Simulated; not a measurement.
## Frequency calculation of CHNS

System: CHNS (isothiocyanic acid).
Method: CCSD(T)/cc-pVDZ, RHF.

The geometry was optimised with CCSD(T)/cc-pVDZ. Figures and captions count atoms from 1; the log counts them from 0 in places.

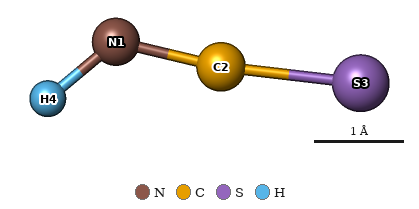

Figure 1. The input geometry (ball-and-stick view, seen at a tilt; atoms are numbered from 1 in the order of the input). Bond lengths as drawn: C–N 1.23 Å, C–S 1.59 Å and H–N 1.02 Å.

## Input
```yaml
crystal:
  periodic: [false, false, false]
  atoms:
    - {symbol: N, position_ang: [-0.232636, 0.675894, -0.503720]}
    - {symbol: C, position_ang: [0.302266, -0.200571, 0.166344]}
    - {symbol: S, position_ang: [1.164245, -1.258140, 0.990521]}
    - {symbol: H, position_ang: [-1.233885, 0.782808, -0.653145]}
basis:
  gaussian:
    orbitals: cc-pVDZ
correlation:
  method: ccsd_t
accuracy: high
scf:
  omitted_lower_state_checks: [cluster_reference]
phonons:
  temperatures: {t_min: 298.15, t_max: 298.15, t_step: 1}
```

Run on 1 thread of Intel Xeon (Granite Rapids), 12 GiB of memory available, shared host.

Launched with:
```bash
dft run in.yaml --threads 1 --pin off --max-ram 3480MiB --events-out events.jsonl --progress --plain --runs-dir runs
```

## Log
```
Functional definition: HF
  name "HF"
  exchange = exact_x
  correlation = 0
these checks for a lower state are left out or cut short: cluster_reference
1079 factors; integrals over basis functions are off by at most 2.1e-9 eV
mean field evaluation 1: about -13343.4760 eV, gradient 2.5e1 eV
mean field evaluation 2: about -13343.4779 eV, gradient 2.5e1 eV
mean field evaluation 4: about -13344.9005 eV, gradient 2.9e0 eV
mean field evaluation 8: about -13344.9366 eV, gradient 2.1e-1 eV
mean field -13344.93744280 eV, -490.4174054994 hartree, gradient 2.7e-8 eV, S^2 0.000000; 0 other end points of the search recorded, 0 dependent functions left out
7 core orbitals not correlated: weight in the atoms' cores, before any rotation towards them, 1.000 or more for the frozen orbitals, at most 0.000 for the correlated occupied ones
reference -13344.93744280 eV, -490.4174054994 hartree; 8, 8 occupied and 36, 36 virtual orbitals, 1079 factors
second order -11.49389512 eV of doubles, -0.00000000 eV of singles
cycle   1  -11.31707142 eV  change    1.8e-1 eV  update   1.2e-1
cycle   2  -11.72502855 eV  change   -4.1e-1 eV  update   4.0e-2
cycle   3  -11.83884960 eV  change   -1.1e-1 eV  update   2.0e-2
cycle   4  -11.82894103 eV  change    9.9e-3 eV  update   4.8e-3
cycle   5  -11.82932882 eV  change   -3.9e-4 eV  update   1.8e-3
cycle   6  -11.82907215 eV  change    2.6e-4 eV  update   5.2e-4
cycle   7  -11.82867853 eV  change    3.9e-4 eV  update   2.5e-4
cycle   8  -11.82868635 eV  change   -7.8e-6 eV  update   9.8e-5
cycle   9  -11.82871889 eV  change   -3.3e-5 eV  update   4.1e-5
cycle  10  -11.82869452 eV  change    2.4e-5 eV  update   2.0e-5
cycle  11  -11.82870533 eV  change   -1.1e-5 eV  update   8.2e-6
cycle  12  -11.82870689 eV  change   -1.6e-6 eV  update   2.7e-6
cycle  13  -11.82870870 eV  change   -1.8e-6 eV  update   9.8e-7
cycle  14  -11.82870854 eV  change    1.6e-7 eV  update   2.9e-7
cycle  15  -11.82870829 eV  change    2.5e-7 eV  update   1.1e-7
cycle  16  -11.82870827 eV  change    2.2e-8 eV  update   5.6e-8
cycle  17  -11.82870825 eV  change    1.4e-8 eV  update   3.0e-8
cycle  18  -11.82870726 eV  change    9.9e-7 eV  update   1.7e-7
cycle  19  -11.82870736 eV  change   -1.0e-7 eV  update   6.2e-8
cycle  20  -11.82870732 eV  change    4.5e-8 eV  update   2.4e-8
cycle  21  -11.82870730 eV  change    1.4e-8 eV  update   1.1e-8
cycle  22  -11.82870731 eV  change   -4.3e-9 eV  update   4.2e-9
cycle  23  -11.82870731 eV  change    2.0e-9 eV  update   1.1e-9
cycle  24  -11.82870731 eV  change   1.3e-10 eV  update  4.3e-10
perturbative correction -0.57822975 eV, -0.0212495514 hartree
the calculation of the forces begins
mean field evaluation 16: about -13344.9349 eV, gradient 2.8e-2 eV
these checks for a lower state are left out or cut short: starts, cluster_reference, orbital_swaps, neighbouring_geometries, increment
1079 factors; integrals over basis functions are off by at most 2.1e-9 eV
mean field -13344.92968382 eV, -490.4171203621 hartree, gradient 5.7e-8 eV, S^2 0.000000; 0 other end points of the search recorded, 0 dependent functions left out
[... from here on the field's lines of each further geometry are left out, up to the last ...]
7 core orbitals not correlated: weight in the atoms' cores, before any rotation towards them, 1.000 or more for the frozen orbitals, at most 0.000 for the correlated occupied ones
reference -13344.93859293 eV, -490.4174477659 hartree; 8, 8 occupied and 36, 36 virtual orbitals, 1079 factors
second order -11.49276866 eV of doubles, -0.00000000 eV of singles
cycle   1  -11.31618376 eV  change    1.8e-1 eV  update   1.2e-1
cycle   2  -11.72400639 eV  change   -4.1e-1 eV  update   4.0e-2
cycle   3  -11.83775661 eV  change   -1.1e-1 eV  update   2.0e-2
cycle   4  -11.82784382 eV  change    9.9e-3 eV  update   4.8e-3
cycle   5  -11.82822868 eV  change   -3.8e-4 eV  update   1.8e-3
cycle   6  -11.82797187 eV  change    2.6e-4 eV  update   5.2e-4
cycle   7  -11.82757907 eV  change    3.9e-4 eV  update   2.5e-4
cycle   8  -11.82758676 eV  change   -7.7e-6 eV  update   9.8e-5
cycle   9  -11.82761947 eV  change   -3.3e-5 eV  update   4.1e-5
cycle  10  -11.82759530 eV  change    2.4e-5 eV  update   2.0e-5
cycle  11  -11.82760577 eV  change   -1.0e-5 eV  update   8.2e-6
cycle  12  -11.82760735 eV  change   -1.6e-6 eV  update   2.7e-6
cycle  13  -11.82760911 eV  change   -1.8e-6 eV  update   9.9e-7
cycle  14  -11.82760912 eV  change   -8.0e-9 eV  update   2.9e-7
cycle  15  -11.82760885 eV  change    2.7e-7 eV  update   1.0e-7
cycle  16  -11.82760885 eV  change  -6.9e-10 eV  update   5.0e-8
cycle  17  -11.82760885 eV  change    5.9e-9 eV  update   2.9e-8
cycle  18  -11.82760820 eV  change    6.5e-7 eV  update   1.4e-7
cycle  19  -11.82760836 eV  change   -1.6e-7 eV  update   4.6e-8
cycle  20  -11.82760831 eV  change    4.5e-8 eV  update   2.2e-8
cycle  21  -11.82760831 eV  change   -2.2e-9 eV  update   6.4e-9
cycle  22  -11.82760832 eV  change   -3.8e-9 eV  update   1.9e-9
cycle  23  -11.82760832 eV  change   7.0e-10 eV  update  6.2e-10
perturbative correction -0.57810978 eV, -0.0212451424 hartree
the calculation of the forces begins
these checks for a lower state are left out or cut short: starts, cluster_reference, orbital_swaps, neighbouring_geometries, increment
1079 factors; integrals over basis functions are off by at most 2.1e-9 eV
mean field -13344.93615168 eV, -490.4173580518 hartree, gradient 2.4e-8 eV, S^2 0.000000; 0 other end points of the search recorded, 0 dependent functions left out
7 core orbitals not correlated: weight in the atoms' cores, before any rotation towards them, 1.000 or more for the frozen orbitals, at most 0.000 for the correlated occupied ones
reference -13344.93615168 eV, -490.4173580518 hartree; 8, 8 occupied and 36, 36 virtual orbitals, 1079 factors
second order -11.49502358 eV of doubles, -0.00000000 eV of singles
cycle   1  -11.31796102 eV  change    1.8e-1 eV  update   1.2e-1
cycle   2  -11.72605279 eV  change   -4.1e-1 eV  update   4.0e-2
cycle   3  -11.83994520 eV  change   -1.1e-1 eV  update   2.0e-2
cycle   4  -11.83004043 eV  change    9.9e-3 eV  update   4.8e-3
cycle   5  -11.83043126 eV  change   -3.9e-4 eV  update   1.8e-3
cycle   6  -11.83017466 eV  change    2.6e-4 eV  update   5.2e-4
cycle   7  -11.82977999 eV  change    3.9e-4 eV  update   2.5e-4
cycle   8  -11.82978740 eV  change   -7.4e-6 eV  update   9.8e-5
cycle   9  -11.82982011 eV  change   -3.3e-5 eV  update   4.1e-5
cycle  10  -11.82979567 eV  change    2.4e-5 eV  update   2.0e-5
cycle  11  -11.82980629 eV  change   -1.1e-5 eV  update   8.3e-6
cycle  12  -11.82980825 eV  change   -2.0e-6 eV  update   2.7e-6
cycle  13  -11.82981012 eV  change   -1.9e-6 eV  update   9.7e-7
cycle  14  -11.82981000 eV  change    1.2e-7 eV  update   3.0e-7
cycle  15  -11.82980981 eV  change    1.9e-7 eV  update   1.1e-7
cycle  16  -11.82980977 eV  change    3.2e-8 eV  update   5.3e-8
cycle  17  -11.82980978 eV  change   -4.7e-9 eV  update   2.9e-8
cycle  18  -11.82980849 eV  change    1.3e-6 eV  update   1.7e-7
cycle  19  -11.82980864 eV  change   -1.5e-7 eV  update   5.8e-8
cycle  20  -11.82980856 eV  change    8.3e-8 eV  update   2.0e-8
cycle  21  -11.82980856 eV  change    4.0e-9 eV  update   6.5e-9
cycle  22  -11.82980856 eV  change   -1.1e-9 eV  update   2.4e-9
cycle  23  -11.82980856 eV  change    1.2e-9 eV  update   1.0e-9
perturbative correction -0.57835040 eV, -0.0212539853 hartree
the calculation of the forces begins
Total energy: -13357.34437986 eV, -490.8733520265 hartree
Atom 0 at    -0.232636     0.675894    -0.503720 Å, force     0.000031    -0.000116     0.000086 eV/Å
Atom 1 at     0.302266    -0.200571     0.166344 Å, force    -0.000284     0.000263    -0.000210 eV/Å
Atom 2 at     1.164245    -1.258140     0.990521 Å, force     0.000069    -0.000064     0.000051 eV/Å
Atom 3 at    -1.233885     0.782808    -0.653145 Å, force     0.000184    -0.000083     0.000073 eV/Å
Dipole moment:    -0.397804     0.095806    -0.097784 e Å
Vibrations: 435.31 462.57 697.51 867.52 1999.56 3652.84 cm⁻¹, zero-point energy 0.503085 eV
Checks for a lower state left out: cluster_reference
```

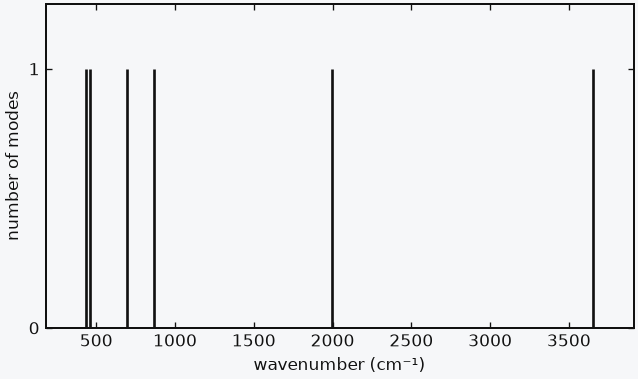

Figure 2. Harmonic vibrational wavenumbers from the force constants; neighbouring modes closer than 15 cm⁻¹ are counted in one stick. 6 modes from 435 to 3653 cm⁻¹, none imaginary.

## Summary

| quantity | value |
| --- | --- |
| outcome | converged |
| total energy | −490.873352 hartree |
| SCF energy | −490.417405 hartree |
| MP2 energy | −490.839798 hartree |
| CCSD energy | −490.852102 hartree |
| correlation energy | −0.455947 hartree |
| (T) correction | −0.021250 hartree |
| basis functions | 51 |
| largest force | 0.000 eV/Å |
| T1 diagnostic | 0.021 |
| SCF solution under orbital rotations | stable |
| zero-point energy | 0.018488 hartree |
| wavenumbers, lowest and highest | 435 and 3653 cm⁻¹ |
| wall time | 73 s |
| peak memory | 0.23 GiB |
